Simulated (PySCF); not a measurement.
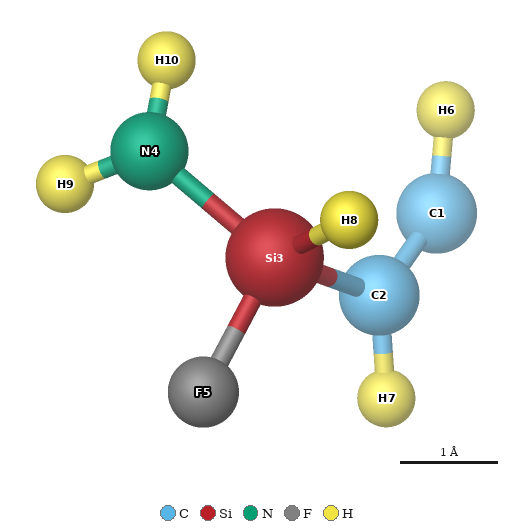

Figure 1. The structure as given in the input (ball-and-stick view, seen at a tilt; atoms are numbered from 1 in the order of the input).

## C$_{2}$H$_{5}$FNSi: property calculation

The run: property calculation of C$_{2}$H$_{5}$FNSi, multiplicity 2. Method and program: HF/cc-pVDZ, UHF (PySCF 2.14.0).

The geometry comes from this level: GFN2-xTB.

Input file (calc.py):
```python
from pyscf import gto

mol = gto.M(
    atom='input.xyz',
    spin=1,
    max_memory=1860,
    basis='cc-pvdz',
    verbose=3,
    charge=0,
)

mf = mol.UHF()
mf = mf.density_fit(auxbasis='cc-pvqz-jkfit')
mf.conv_tol = 1e-10
mf.kernel()
if not mf.converged:
    mf = mf.newton().run(mf.mo_coeff, mf.mo_occ)

e_tot = mf.e_tot
print('E = %.10f Eh' % e_tot)
mf.analyze()
quad = mf.quad_moment()
```

File input.xyz:
```
10

C     -1.981700     0.453070    -0.819820
C     -1.208720    -0.529950    -0.505170
Si     0.682980    -0.459080    -0.179850
N      1.217460     0.682180     0.982440
F      1.038820    -1.882340     0.489100
H     -1.840230     1.497130    -1.002310
H     -1.612880    -1.529610    -0.385650
H      1.474350    -0.336450    -1.389760
H      1.184240     0.442110     1.960300
H      1.045670     1.662940     0.850720
```

Hardware: 1 thread of Arm Neoverse V2, 24 GiB of memory available, shared host.

Run as:
```bash
OMP_NUM_THREADS=1 python calc.py
```

Output:
```
WARN: HOMO -0.112089026743948 >= LUMO -0.112089026743948

converged SCF energy = -521.48408131547  <S^2> = 0.91890085  2S+1 = 2.1623144
E = -521.4840813155 Eh
**** MO energy ****
                             alpha | beta                alpha | beta
MO #1   energy= -68.8412339843223  | -68.8401831525033  occ= 1 | 1
MO #2   energy= -26.2731047852774  | -26.2726786265369  occ= 1 | 1
MO #3   energy= -15.5448069956211  | -15.5448448916178  occ= 1 | 1
MO #4   energy= -11.2687332012925  | -11.2356629589559  occ= 1 | 1
MO #5   energy= -11.2229878336807  | -11.2336213972532  occ= 1 | 1
MO #6   energy= -6.18228682736761  | -6.18057027201823  occ= 1 | 1
MO #7   energy= -4.29032442567743  | -4.28965661490275  occ= 1 | 1
MO #8   energy= -4.28881666762283  | -4.28725027894292  occ= 1 | 1
MO #9   energy= -4.28774552087299  | -4.28522786825295  occ= 1 | 1
MO #10  energy= -1.57336744891402  | -1.57213275677749  occ= 1 | 1
MO #11  energy= -1.1447310872136   | -1.14474956324224  occ= 1 | 1
MO #12  energy= -1.05921488194867  | -1.02428710650648  occ= 1 | 1
MO #13  energy= -0.802052382355432 | -0.769179861703242 occ= 1 | 1
MO #14  energy= -0.745777997924257 | -0.730356104844626 occ= 1 | 1
MO #15  energy= -0.676961820752779 | -0.6761418760556   occ= 1 | 1
MO #16  energy= -0.658199980447997 | -0.653457937152952 occ= 1 | 1
MO #17  energy= -0.646838248075937 | -0.645257673652864 occ= 1 | 1
MO #18  energy= -0.623609838621662 | -0.619416205140507 occ= 1 | 1
MO #19  energy= -0.602492085216986 | -0.585980593503288 occ= 1 | 1
MO #20  energy= -0.568860290923777 | -0.53888896936683  occ= 1 | 1
MO #21  energy= -0.517220976987789 | -0.506915361529363 occ= 1 | 1
MO #22  energy= -0.437092449582368 | -0.416253043249358 occ= 1 | 1
MO #23  energy= -0.413281737357947 | -0.396276651888979 occ= 1 | 1
MO #24  energy= -0.362889451759446 | 0.113566529278069  occ= 1 | 0
MO #25  energy= 0.131262576733365  | 0.163191832889443  occ= 0 | 0
MO #26  energy= 0.155423122269166  | 0.165973916244716  occ= 0 | 0
MO #27  energy= 0.197106611069708  | 0.197156301577553  occ= 0 | 0
MO #28  energy= 0.21467400548112   | 0.219381914541526  occ= 0 | 0
MO #29  energy= 0.231566978603692  | 0.233702097883405  occ= 0 | 0
MO #30  energy= 0.255730445010971  | 0.260958323991429  occ= 0 | 0
MO #31  energy= 0.276308480615437  | 0.275894575388295  occ= 0 | 0
MO #32  energy= 0.295225163576761  | 0.293596969881741  occ= 0 | 0
MO #33  energy= 0.346451933460294  | 0.338476759091468  occ= 0 | 0
MO #34  energy= 0.410628829136728  | 0.419655471955757  occ= 0 | 0
MO #35  energy= 0.467394997807733  | 0.478460352941045  occ= 0 | 0
MO #36  energy= 0.482577883022587  | 0.491133274383373  occ= 0 | 0
MO #37  energy= 0.538327828140939  | 0.545609435790454  occ= 0 | 0
MO #38  energy= 0.551158281169212  | 0.553255741409836  occ= 0 | 0
MO #39  energy= 0.568933787625447  | 0.579511040361301  occ= 0 | 0
MO #40  energy= 0.597247720173112  | 0.619962105966767  occ= 0 | 0
MO #41  energy= 0.617323179676633  | 0.635010211628126  occ= 0 | 0
MO #42  energy= 0.655716717973986  | 0.668350333751786  occ= 0 | 0
MO #43  energy= 0.70197949400232   | 0.748861059753767  occ= 0 | 0
MO #44  energy= 0.708576214536634  | 0.770328697934955  occ= 0 | 0
MO #45  energy= 0.781005845896098  | 0.782752899342705  occ= 0 | 0
MO #46  energy= 0.858666817926364  | 0.843885360021652  occ= 0 | 0
MO #47  energy= 0.867934833207789  | 0.880013658615693  occ= 0 | 0
MO #48  energy= 0.884822486065713  | 0.892208103317997  occ= 0 | 0
MO #49  energy= 0.917009349122983  | 0.929516236041     occ= 0 | 0
MO #50  energy= 0.946716505468567  | 0.951826550319556  occ= 0 | 0
MO #51  energy= 0.96225492454835   | 0.976379776511435  occ= 0 | 0
MO #52  energy= 0.997757762305039  | 1.0141827503078    occ= 0 | 0
MO #53  energy= 1.03968632884523   | 1.04911476111301   occ= 0 | 0
MO #54  energy= 1.08432440435315   | 1.09550856167731   occ= 0 | 0
MO #55  energy= 1.09466607977272   | 1.10244084468358   occ= 0 | 0
MO #56  energy= 1.12851414115172   | 1.13372666423914   occ= 0 | 0
MO #57  energy= 1.18327595591495   | 1.18469865636311   occ= 0 | 0
MO #58  energy= 1.19499215391479   | 1.19748495959398   occ= 0 | 0
MO #59  energy= 1.23170896643952   | 1.26885853893971   occ= 0 | 0
MO #60  energy= 1.27989846946049   | 1.29058026890889   occ= 0 | 0
MO #61  energy= 1.32376584003318   | 1.34068247095606   occ= 0 | 0
MO #62  energy= 1.40814954752977   | 1.42998744226823   occ= 0 | 0
MO #63  energy= 1.44779316902001   | 1.46673737206619   occ= 0 | 0
MO #64  energy= 1.50470319539573   | 1.5258638940003    occ= 0 | 0
MO #65  energy= 1.51047412170718   | 1.53801345495701   occ= 0 | 0
MO #66  energy= 1.59401418209018   | 1.59491322308114   occ= 0 | 0
MO #67  energy= 1.62981080769897   | 1.63065423691154   occ= 0 | 0
MO #68  energy= 1.63650738603101   | 1.64072874931465   occ= 0 | 0
MO #69  energy= 1.73196846110118   | 1.75260252200659   occ= 0 | 0
MO #70  energy= 1.76535411807816   | 1.77200334356087   occ= 0 | 0
MO #71  energy= 1.77169852018115   | 1.77607822354403   occ= 0 | 0
MO #72  energy= 1.81415799648492   | 1.81866922067489   occ= 0 | 0
MO #73  energy= 1.84617301665508   | 1.84949592999405   occ= 0 | 0
MO #74  energy= 1.8595644745255    | 1.86100999431963   occ= 0 | 0
MO #75  energy= 1.91502359034845   | 1.9167393511342    occ= 0 | 0
MO #76  energy= 1.94186478208621   | 1.95632684203235   occ= 0 | 0
MO #77  energy= 2.05286183060142   | 2.05338619100823   occ= 0 | 0
MO #78  energy= 2.11119415497484   | 2.12428575396196   occ= 0 | 0
MO #79  energy= 2.17247138200224   | 2.17256525329826   occ= 0 | 0
MO #80  energy= 2.23686505620967   | 2.24089294188792   occ= 0 | 0
MO #81  energy= 2.26869890354536   | 2.27996905939162   occ= 0 | 0
MO #82  energy= 2.29363318121173   | 2.30279820166922   occ= 0 | 0
MO #83  energy= 2.32038215992372   | 2.32873827886349   occ= 0 | 0
MO #84  energy= 2.3535888808328    | 2.3553116613421    occ= 0 | 0
MO #85  energy= 2.43717736449938   | 2.44976162241818   occ= 0 | 0
MO #86  energy= 2.55051040627692   | 2.56798927726221   occ= 0 | 0
MO #87  energy= 2.59689695215214   | 2.59764809288948   occ= 0 | 0
MO #88  energy= 2.62165732894997   | 2.62463703400322   occ= 0 | 0
MO #89  energy= 2.65913070461644   | 2.66001495417034   occ= 0 | 0
MO #90  energy= 2.79499742789696   | 2.79522401094795   occ= 0 | 0
MO #91  energy= 2.87665913804335   | 2.88087949442993   occ= 0 | 0
MO #92  energy= 3.0728583675773    | 3.09290930763192   occ= 0 | 0
MO #93  energy= 3.124201521241     | 3.12421605286743   occ= 0 | 0
MO #94  energy= 3.30021922627586   | 3.30020814359346   occ= 0 | 0
MO #95  energy= 4.0109615058087    | 4.01141274287647   occ= 0 | 0
MO #96  energy= 4.01306097869634   | 4.01352838881232   occ= 0 | 0
MO #97  energy= 4.08202229925581   | 4.08261183785535   occ= 0 | 0
MO #98  energy= 4.09790601548093   | 4.09880630191944   occ= 0 | 0
MO #99  energy= 4.30319091192907   | 4.30398340653187   occ= 0 | 0

To work with the spin densities directly, `use mulliken_meta_spin()` only printing them here.

 ** Mulliken spin pop alpha/beta on meta-lowdin orthogonal AOs **
 ** Mulliken Spin Density (per atom)  **
spin density of  0 C =      1.38418
spin density of  1 C =     -0.49703
spin density of  2 Si =      0.06846
spin density of  3 N =     -0.00121
spin density of  4 F =      0.00516
spin density of  5 H =     -0.02509
spin density of  6 H =      0.06573
spin density of  7 H =     -0.00012
spin density of  8 H =     -0.00004
spin density of  9 H =     -0.00005
 ** Mulliken pop alpha/beta on meta-lowdin orthogonal AOs **
 ** Mulliken atomic charges   ( Nelec_alpha | Nelec_beta ) **
charge of  0C =     -0.10304  (     3.74361      2.35943 )
charge of  1C =     -0.38531  (     2.94414      3.44117 )
charge of  2Si =      1.27662  (     6.39592      6.32746 )
charge of  3N =     -0.74121  (     3.87000      3.87121 )
charge of  4F =     -0.54706  (     4.77611      4.77095 )
charge of  5H =      0.10979  (     0.43256      0.45765 )
charge of  6H =      0.11706  (     0.47433      0.40860 )
charge of  7H =     -0.16864  (     0.58426      0.58438 )
charge of  8H =      0.22493  (     0.38752      0.38756 )
charge of  9H =      0.21686  (     0.39155      0.39160 )
Dipole moment(X, Y, Z, Debye): -0.62289,  2.45433,  0.16605
Traceless quadrupole moment (Debye*A):
```

Results in brief:

- outcome: converged
- total energy: −521.484081 hartree
- basis functions: 99
- ⟨S²⟩: 0.919
- dipole moment: 2.54 D
- wall time: 4.8 s
- peak memory: 0.19 GiB

Remarks:

The record of the run, not the program, notes: spin contamination. ⟨S²⟩ is 0.92 against 0.75 for a pure state: the solution is spin-contaminated.
